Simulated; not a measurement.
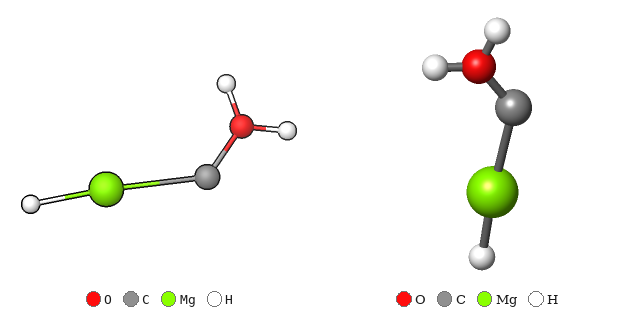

The same structure drawn twice, from different directions.

The species has charge +1 and is a spin singlet. The geometry was computed by an optimisation with PBE0-D4/def2-TZVP. No frequency run is at hand to confirm it as a minimum.

Describe the molecule.

Formula CH₃MgO⁺. The point group is Cs. All atoms lie on one plane. Coordination: 1 O trigonal planar; 1 C bent; 1 Mg linear.

Time and hardware: the PBE0-D4/def2-TZVP run behind this (6 atoms in its input) took 13 s of wall time on 2 threads of Intel Xeon Platinum 8259CL. The host was shared with other jobs. The program was a development build.
